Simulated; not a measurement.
## Run report: AlPNH₆F, geometry relaxation

The run: geometry relaxation of AlPNH₆F. Method and program: RKS PBE0/6-31G*.

The input holds or restrains some coordinates. It belongs to a series of runs on one base structure; here: pulled along the bonds that form and break, towards end B.

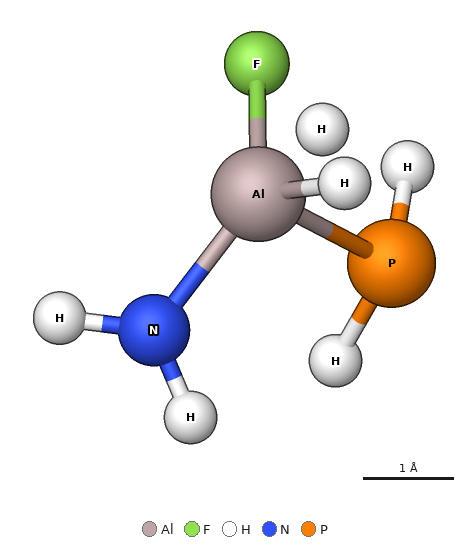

Fig. 1: The structure as given in the input (ball-and-stick view, seen at a tilt). Sticks mark near contacts. Bond lengths as drawn: Al–F 2.04 Å, Al–H 1.56 Å, Al–N 1.92 Å, Al–P 2.58 Å, H–N 1.06 Å and H–P 1.42 Å.

Results in brief

```csv
quantity,value
outcome,converged under the restraints of the input
total energy,−20178.8942 eV
mean-field energy,−20178.8942 eV
"largest force (length of the vector) at the end, held atoms and coordinates included",0.652 eV/Å
hardware,"1 thread of Arm Neoverse V2, 24 GiB of memory available, shared host"
wall time,52 s
peak memory,0.16 GiB
```

Input
```yaml
crystal:
  periodic: [false, false, false]
  atoms:
    - { symbol: Al, position_ang: [0.0, 0.0, 0.0] }
    - { symbol: F, position_ang: [0.0, 0.0, 2.04] }
    - { symbol: H, position_ang: [1.351, 0.0, -0.78] }
    - { symbol: "N", position_ang: [-1.6627, 0.0, -0.96] }
    - { symbol: H, position_ang: [-2.3316, -0.8164, -0.8614] }
    - { symbol: H, position_ang: [-1.9118, 0.8164, -1.5886] }
    - { symbol: P, position_ang: [-0.3227, 2.427, 0.8135] }
    - { symbol: H, position_ang: [-1.6424, 2.8563, 0.5127] }
    - { symbol: H, position_ang: [-0.1141, 2.4883, 2.2168] }
    - { symbol: H, position_ang: [-0.158, 1.1887, 1.9406] }
basis:
  gaussian: { orbitals: "6-31G*" }
hamiltonian:
  xc: pbe0
relax:
  f_tol: 0.15
  max_steps: 25
  restrain:
    - { distance: [0, 6], at: 2.28, k: 30.0 }
    - { distance: [9, 1], at: 0.92, k: 30.0 }
    - { distance: [0, 1], at: 2.89, k: 30.0 }
    - { distance: [9, 6], at: 2.62, k: 30.0 }
```

Launch command:
```bash
dft run input.yaml --threads 1 --pin off --max-ram 2048MiB --backend cpu --events-out ev --progress --plain --runs-dir out
```

Log
```
The last accepted step is kept in [file] (removed where the run ends without a failure and the disk answers)
Engine: dft, aarch64-unknown-linux-gnu
Functional definition: PBE0
  parameter a = 0.25
  parameter kappa = 0.804
  parameter beta = 0.06672455060314922
  exchange = (1 - a)*pbe_x(kappa = kappa, mu = beta*pi^2/3) + a*exact_x
  correlation = pbe_c(beta = beta)
847 factors; integrals over basis functions are off by at most 7.3e-4 eV
mean field evaluation 1: about -20170.3480 eV, gradient 5.8e1 eV
mean field evaluation 2: about -20141.6735 eV, gradient 1.1e2 eV
mean field evaluation 4: about -20176.8839 eV, gradient 1.0e1 eV
mean field evaluation 8: about -20177.0640 eV, gradient 1.4e-1 eV
mean field evaluation 16: about -20177.0641 eV, gradient 4.0e-5 eV
mean field -20177.06407490 eV, -741.4934282473 hartree, gradient 4.0e-5 eV, S^2 0.000000; 0 other end points of the search recorded, 0 dependent functions left out
the calculation of the forces begins
reference -20177.06410973 eV, -741.4934295273 hartree; 25, 25 occupied and 55, 55 virtual orbitals, 847 factors
relax step   1: F+E_penalty+E_count = -20177.06407490 eV  Δ(F+E_penalty+E_count) = +0.000e0 eV  max|allowed force component| = 2.576e0 eV/Å  E_restraint = 26.57392003 eV  max|allowed force component, restraints' pulls added| = 3.057e1 eV/Å  Δτ_max = 0.0000 Å  (26 SCF iters, accepted)
  distance Al 0 - P 6 = 2.5800 Å
  distance H 9 - F 1 = 1.2033 Å
  distance Al 0 - F 1 = 2.0400 Å
  distance H 9 - P 6 = 1.6825 Å
these checks for a lower state are left out or cut short: starts, cluster_reference, orbital_swaps, neighbouring_geometries, increment
847 factors; integrals over basis functions are off by at most 8.4e-4 eV
mean field -20177.58974520 eV, -741.5127462746 hartree, gradient 1.5e-5 eV, S^2 0.000000; 0 other end points of the search recorded, 0 dependent functions left out
[... from here on the field's lines of each further geometry are left out, up to the last ...]
relax step   2: F+E_penalty+E_count = -20177.58974520 eV  Δ(F+E_penalty+E_count) = -5.257e-1 eV  max|allowed force component| = 2.157e0 eV/Å  E_restraint = 12.02239015 eV  max|allowed force component, restraints' pulls added| = 1.944e1 eV/Å  Δτ_max = 0.1947 Å  (34 SCF iters, accepted)
relax step   3: F+E_penalty+E_count = -20177.82190180 eV  Δ(F+E_penalty+E_count) = -2.322e-1 eV  max|allowed force component| = 2.233e0 eV/Å  E_restraint = 3.22808369 eV  max|allowed force component, restraints' pulls added| = 8.832e0 eV/Å  Δτ_max = 0.1947 Å  (28 SCF iters, accepted)
relax step   4: F+E_penalty+E_count = -20178.11331876 eV  Δ(F+E_penalty+E_count) = -2.914e-1 eV  max|allowed force component| = 1.961e0 eV/Å  E_restraint = 0.18071310 eV  max|allowed force component, restraints' pulls added| = 2.585e0 eV/Å  Δτ_max = 0.1945 Å  (29 SCF iters, accepted)
relax step   5: F+E_penalty+E_count = -20178.42035905 eV  Δ(F+E_penalty+E_count) = -3.070e-1 eV  max|allowed force component| = 1.531e0 eV/Å  E_restraint = 0.02138929 eV  max|allowed force component, restraints' pulls added| = 1.531e0 eV/Å  Δτ_max = 0.1943 Å  (28 SCF iters, accepted)
relax step   6: F+E_penalty+E_count = -20178.59362713 eV  Δ(F+E_penalty+E_count) = -1.733e-1 eV  max|allowed force component| = 1.082e0 eV/Å  E_restraint = 0.02059227 eV  max|allowed force component, restraints' pulls added| = 8.932e-1 eV/Å  Δτ_max = 0.2000 Å  (28 SCF iters, accepted)
relax step   7: F+E_penalty+E_count = -20178.74241524 eV  Δ(F+E_penalty+E_count) = -1.488e-1 eV  max|allowed force component| = 8.917e-1 eV/Å  E_restraint = 0.01739041 eV  max|allowed force component, restraints' pulls added| = 4.527e-1 eV/Å  Δτ_max = 0.2000 Å  (27 SCF iters, accepted)
relax step   8: F+E_penalty+E_count = -20178.83228199 eV  Δ(F+E_penalty+E_count) = -8.987e-2 eV  max|allowed force component| = 7.865e-1 eV/Å  E_restraint = 0.01293761 eV  max|allowed force component, restraints' pulls added| = 3.206e-1 eV/Å  Δτ_max = 0.1996 Å  (27 SCF iters, accepted)
relax step   9: F+E_penalty+E_count = -20178.87857218 eV  Δ(F+E_penalty+E_count) = -4.629e-2 eV  max|allowed force component| = 6.514e-1 eV/Å  E_restraint = 0.01170650 eV  max|allowed force component, restraints' pulls added| = 1.014e-1 eV/Å  Δτ_max = 0.1995 Å  (27 SCF iters, accepted)
relax step  10: F+E_penalty+E_count = -20178.83875898 eV  Δ(F+E_penalty+E_count) = +3.981e-2 eV  max|allowed force component| = 1.871e0 eV/Å  E_restraint = 0.06047573 eV  max|allowed force component, restraints' pulls added| = 3.534e0 eV/Å  Δτ_max = 0.1930 Å  (28 SCF iters, rejected (line search))
relax step  11: F+E_penalty+E_count = -20178.88999935 eV  Δ(F+E_penalty+E_count) = -1.143e-2 eV  max|allowed force component| = 6.542e-1 eV/Å  E_restraint = 0.01577913 eV  max|allowed force component, restraints' pulls added| = 8.430e-1 eV/Å  Δτ_max = 0.0957 Å  (28 SCF iters, accepted)
the calculation of the forces begins
reference -20178.89424510 eV, -741.5606857618 hartree; 25, 25 occupied and 55, 55 virtual orbitals, 847 factors
relax step  12: F+E_penalty+E_count = -20178.89421207 eV  Δ(F+E_penalty+E_count) = -4.213e-3 eV  max|allowed force component| = 6.285e-1 eV/Å  E_restraint = 0.01061745 eV  max|allowed force component, restraints' pulls added| = 1.495e-1 eV/Å  Δτ_max = 0.1000 Å  (28 SCF iters, accepted)
  distance Al 0 - P 6 = 2.2999 Å
  distance H 9 - F 1 = 0.9340 Å
  distance Al 0 - F 1 = 2.8796 Å
  distance H 9 - P 6 = 2.6224 Å
847 factors; integrals over basis functions are off by at most 6.7e-4 eV
mean field evaluation 96: about -20178.8807 eV, gradient 9.3e-2 eV
```

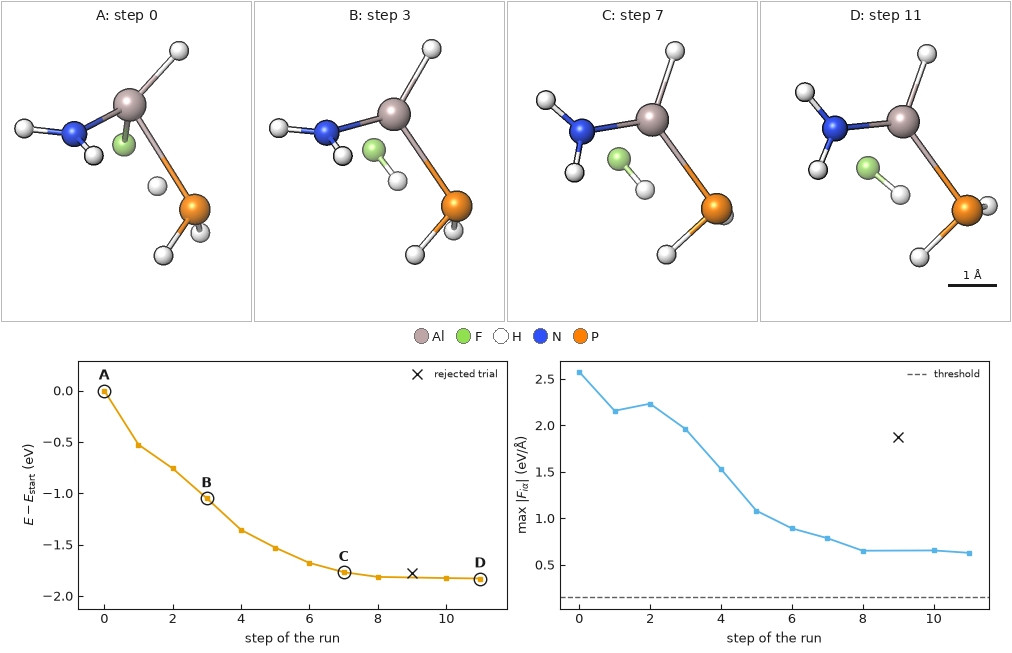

Fig. 2: Frames of the restrained relaxation (ball-and-stick view, seen at a tilt) above the curves, on which the letters mark them (the first geometry is step 0 here and step 1 in the log).

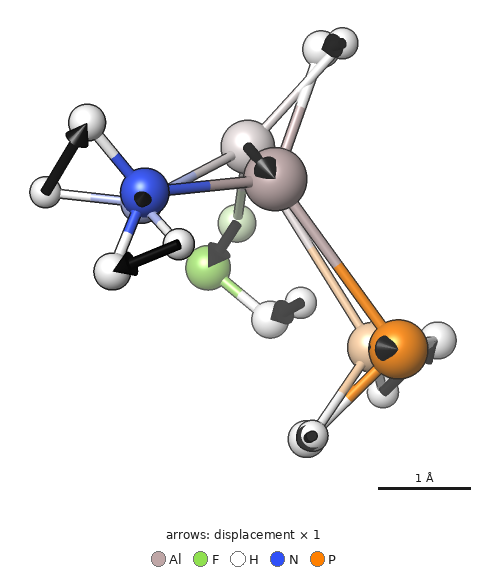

Fig. 3: Start (faint) and end (solid) with the displacements as black arrows, at true length (ball-and-stick view, seen at a tilt). The two geometries are laid on each other by the best rigid fit. The atom that moves furthest after the best rigid fit is H5 (1.00 Å). By element the largest moves are H 1.00 Å, Al 0.69 Å, F 0.63 Å, P 0.48 Å, N 0.20 Å. Distances before and after: Al1–F2 2.040 → 2.880 Å, Al1–P7 2.580 → 2.300 Å, F2–H10 1.203 → 0.934 Å, Al1–N4 1.920 → 1.776 Å. New bonds form: F2–H10 (1.20 → 0.93 Å). Bonds break: Al1–F2 (2.04 → 2.88 Å). Among the angles that change: N4–Al1–P7 92.8° → 115.7°, H3–Al1–P7 105.4° → 121.5°, H8–P7–H9 109.4° → 95.4°. Over 11 geometry steps the energy falls by 1.830 eV. The largest force component goes from 2.6 to 0.63 eV/Å. The line search rejected the trial step at point 9 (counted from 0) and went back. (Atoms are counted from 1 in the order of the input.)

```
mean field -20178.89421207 eV, -741.5606845477 hartree, gradient 1.2e-5 eV, S^2 0.000000; 1 other end points of the search recorded, 0 dependent functions left out
the calculation of the forces begins
reference -20178.89424510 eV, -741.5606857618 hartree; 25, 25 occupied and 55, 55 virtual orbitals, 847 factors
Total energy: -20178.89424510 eV, -741.5606857618 hartree
Atom 0 at    -0.161059     0.581403    -0.346129 Å, force    -0.001393    -0.590998     0.063057 eV/Å
Atom 1 at    -0.420937     0.054607     2.472880 Å, force     0.013730    -0.231830    -0.286643 eV/Å
Atom 2 at     1.222624    -0.177541    -0.514514 Å, force    -0.004532    -0.008505     0.011520 eV/Å
Atom 3 at    -1.631779    -0.014344    -1.144003 Å, force    -0.032452    -0.016362     0.000176 eV/Å
Atom 4 at    -1.702635    -0.907464    -1.613234 Å, force     0.008885     0.018390     0.009228 eV/Å
Atom 5 at    -2.536024     0.436866    -1.110619 Å, force     0.018987    -0.022603    -0.002916 eV/Å
Atom 6 at    -0.258537     2.738362     0.446152 Å, force    -0.007446     0.628473     0.174604 eV/Å
Atom 7 at    -1.497312     2.659190     1.143316 Å, force     0.001605    -0.000729    -0.005552 eV/Å
Atom 8 at     0.558303     2.605826     1.607945 Å, force     0.004474     0.003535    -0.028255 eV/Å
Atom 9 at    -0.364943     0.983395     2.391807 Å, force    -0.001858     0.220630     0.064779 eV/Å
Dipole moment:    -0.285986    -0.011428     0.006705 e Å
```

Trajectory as extended XYZ (Å, eV, eV/Å), 11 of the 12 frames kept, from step=1 to step=12
```
10
Properties=species:S:1:pos:R:3:forces:R:3 step=1 energy=-20177.06407
Al    0.0000    0.0000    0.0000   -2.5765   2.3438   0.3844
F     0.0000    0.0000    2.0400    0.3338  -0.7306  -1.2365
H     1.3510    0.0000   -0.7800    0.4668  -0.5695   0.2974
N    -1.6627    0.0000   -0.9600    0.8149  -1.0041   0.8737
H    -2.3316   -0.8164   -0.8614    0.8272   1.9675  -0.7315
H    -1.9118    0.8164   -1.5886    0.0921  -1.8878   1.1574
P    -0.3227    2.4270    0.8135    1.4228   0.8898  -1.4631
H    -1.6424    2.8563    0.5127   -0.2208  -0.4706   0.9528
H    -0.1141    2.4883    2.2168   -0.2382   0.9335   0.3719
H    -0.1580    1.1887    1.9406   -0.9220  -1.4721  -0.6064
10
Properties=species:S:1:pos:R:3:forces:R:3 step=2 energy=-20177.58975
Al   -0.0250    0.1063   -0.1110   -2.1529   2.1569   0.5613
F     0.0038   -0.0093    2.1881   -0.0679   1.0360  -1.1609
H     1.3602   -0.0055   -0.7816    0.6523  -0.6164   0.1547
N    -1.6643   -0.0046   -0.9620    0.5728  -0.8323   0.4309
H    -2.3266   -0.8025   -0.8673    0.5436   1.3810  -0.6772
H    -1.9146    0.7995   -1.5803   -0.1678  -1.4034   0.8427
P    -0.3033    2.4893    0.6835    1.5602   0.2546   0.5242
H    -1.6520    2.8539    0.5190   -0.3944  -0.3861   0.5550
H    -0.1202    2.4980    2.1852   -0.4160   0.3386  -1.2510
H    -0.1502    1.0351    2.0601   -0.1298  -1.9290   0.0203
10
Properties=species:S:1:pos:R:3:forces:R:3 step=3 energy=-20177.82190
Al   -0.0573    0.2358   -0.2364   -0.8837   1.5002   0.7558
F     0.0041   -0.0062    2.3334    0.3438  -2.1412  -0.3590
H     1.3712   -0.0159   -0.7804    0.5069  -0.5639   0.1203
N    -1.6652   -0.0125   -0.9671    0.1264  -0.4982  -0.0941
H    -2.3214   -0.7914   -0.8753    0.2066   0.7377  -0.5736
H    -1.9223    0.7826   -1.5714   -0.4998  -0.9440   0.4809
P    -0.2793    2.5310    0.5657    1.1102   0.4250   1.8020
H    -1.6567    2.8471    0.5230   -0.2016  -0.4032   0.2465
H    -0.1283    2.4957    2.1486   -0.2943   0.2121  -2.2330
H    -0.1372    0.8940    2.1936   -0.4145   1.6756  -0.1457
10
Properties=species:S:1:pos:R:3:forces:R:3 step=4 energy=-20178.11332
Al   -0.0806    0.4091   -0.3217    0.1182  -0.1209   0.4737
F     0.0160   -0.0765    2.4573    0.3202  -1.9607  -0.2469
H     1.3804   -0.0419   -0.7627   -0.0801  -0.2240   0.2258
N    -1.6638   -0.0214   -0.9926    0.3801   0.0364  -0.1186
H    -2.3097   -0.7895   -0.8922   -0.0066   0.1564  -0.3595
H    -1.9729    0.7598   -1.5676   -0.7302  -0.4632   0.1188
P    -0.2401    2.5853    0.5046    0.2582   0.9876   1.8587
H    -1.6493    2.8176    0.5281    0.1445  -0.3228   0.0180
H    -0.1325    2.5051    2.0424   -0.0150   0.0920  -1.8454
H    -0.1397    0.8127    2.3381   -0.3893   1.8192  -0.1244
10
Properties=species:S:1:pos:R:3:forces:R:3 step=5 energy=-20178.42036
Al   -0.1161    0.5574   -0.3263    0.2341  -1.2767  -0.0281
F     0.0009   -0.1266    2.4742   -0.0512  -0.1038  -0.4341
H     1.3329   -0.0589   -0.6344   -0.2240  -0.0337   0.1611
N    -1.6501   -0.0508   -1.0525    0.1724   1.5306  -0.2516
H    -2.2181   -0.8838   -0.9834    0.1336   0.1322  -0.1672
H    -2.1474    0.7571   -1.4822   -0.0968  -1.2047   0.5001
P    -0.1580    2.7038    0.5178   -0.5098   0.7604   0.5455
H    -1.5977    2.7407    0.5415    0.3422   0.0942   0.0950
H    -0.0356    2.5465    1.9596    0.0359  -0.0429  -0.5967
H    -0.2031    0.7750    2.3193   -0.0363   0.1444   0.1760
10
Properties=species:S:1:pos:R:3:forces:R:3 step=7 energy=-20178.74242
Al   -0.0879    0.5832   -0.3647    0.0406  -0.8917   0.1535
F    -0.1415   -0.0698    2.4384    0.0133  -0.1621  -0.3412
H     1.3017   -0.1594   -0.5783   -0.0715  -0.0300   0.0454
N    -1.6555    0.0050   -0.9927    0.0821   0.3377  -0.0700
H    -1.9407   -0.9317   -1.2575    0.0838   0.2754  -0.0888
H    -2.3600    0.7050   -1.2152   -0.0871  -0.4527   0.1243
P    -0.1632    2.7293    0.4736   -0.2530   0.7246   0.2971
H    -1.5843    2.7365    0.6537    0.1987   0.0250   0.0155
H     0.1187    2.5156    1.8674    0.0608   0.0336  -0.2715
H    -0.2795    0.8468    2.3089   -0.0676   0.1400   0.1357
10
Properties=species:S:1:pos:R:3:forces:R:3 step=8 energy=-20178.83228
Al   -0.1013    0.5885   -0.3620    0.1105  -0.7865   0.1365
F    -0.2275   -0.0280    2.4464    0.0310  -0.2658  -0.2998
H     1.2696   -0.1930   -0.5628   -0.0583   0.0250   0.0420
N    -1.6361    0.0033   -1.0402   -0.1740   0.1669  -0.1100
H    -1.8367   -0.9273   -1.3906    0.0605   0.2205  -0.0125
H    -2.4392    0.6185   -1.1447    0.0840  -0.3206   0.0695
P    -0.1934    2.7372    0.4598   -0.1118   0.6750   0.2585
H    -1.5783    2.7099    0.8125    0.1563   0.0071   0.0348
H     0.2992    2.5622    1.7963   -0.0342   0.0103  -0.2196
H    -0.3486    0.8889    2.3188   -0.0638   0.2680   0.1007
10
Properties=species:S:1:pos:R:3:forces:R:3 step=9 energy=-20178.87857
Al   -0.1337    0.5693   -0.3558    0.0226  -0.5591   0.2047
F    -0.2913    0.0042    2.4615    0.0049  -0.2910  -0.2787
H     1.2552   -0.1903   -0.4614   -0.0437  -0.0387  -0.0757
N    -1.6392    0.0078   -1.1151   -0.0272   0.0063  -0.0106
H    -1.7728   -0.8935   -1.5531    0.0216   0.0143  -0.0173
H    -2.5127    0.5195   -1.0910    0.0698  -0.0671   0.0013
P    -0.2361    2.7263    0.4387   -0.0601   0.6514   0.1205
H    -1.5527    2.6788    0.9824    0.0767   0.0073   0.0374
H     0.4551    2.6111    1.6817   -0.0389  -0.0290  -0.0512
H    -0.3640    0.9271    2.3458   -0.0256   0.3055   0.0696
10
Properties=species:S:1:pos:R:3:forces:R:3 step=10 energy=-20178.83876 accepted=F
Al   -0.1615    0.5845   -0.3527   -0.1653  -0.6611   0.0663
F    -0.4726    0.0698    2.4677    0.4723   1.8358  -0.3617
H     1.2173   -0.1860   -0.5006    0.0268   0.0234   0.0092
N    -1.6270   -0.0209   -1.1552   -0.3019   0.0152  -0.0589
H    -1.6934   -0.8981   -1.6615    0.0083   0.1651   0.1198
H    -2.5427    0.4197   -1.0852    0.3077  -0.1808  -0.0599
P    -0.2694    2.7417    0.4363   -0.0807   0.6052   0.5104
H    -1.5176    2.6821    1.1455    0.2241  -0.0517  -0.1930
H     0.5348    2.5425    1.6097   -0.0303   0.1203  -0.1459
H    -0.2603    1.0249    2.4296   -0.4609  -1.8714   0.1137
10
Properties=species:S:1:pos:R:3:forces:R:3 step=11 energy=-20178.89000
Al   -0.1480    0.5823   -0.3479    0.0346  -0.6542   0.0929
F    -0.3842    0.0265    2.4665    0.0343   0.2264  -0.3410
H     1.2307   -0.1897   -0.4984   -0.0107  -0.0049  -0.0095
N    -1.6326   -0.0063   -1.1260   -0.0674   0.0339  -0.0069
H    -1.7347   -0.8995   -1.5902    0.0353   0.0410   0.0213
H    -2.5227    0.4739   -1.0897    0.0357  -0.0555  -0.0116
P    -0.2407    2.7398    0.4437   -0.0650   0.6192   0.1328
H    -1.5277    2.6606    1.0481    0.0298   0.0264   0.0217
H     0.4961    2.6103    1.6579    0.0043  -0.0156  -0.0194
H    -0.3285    0.9624    2.3698   -0.0309  -0.2167   0.1197
10
Properties=species:S:1:pos:R:3:forces:R:3 step=12 energy=-20178.89421
Al   -0.1611    0.5814   -0.3461   -0.0014  -0.5910   0.0631
F    -0.4209    0.0546    2.4729    0.0137  -0.2318  -0.2866
H     1.2226   -0.1775   -0.5145   -0.0045  -0.0085   0.0115
N    -1.6318   -0.0143   -1.1440   -0.0325  -0.0164   0.0002
H    -1.7026   -0.9075   -1.6132    0.0089   0.0184   0.0092
H    -2.5360    0.4369   -1.1106    0.0190  -0.0226  -0.0029
P    -0.2585    2.7384    0.4462   -0.0074   0.6285   0.1746
H    -1.4973    2.6592    1.1433    0.0016  -0.0007  -0.0056
H     0.5583    2.6058    1.6079    0.0045   0.0035  -0.0283
H    -0.3649    0.9834    2.3918   -0.0019   0.2206   0.0648
```
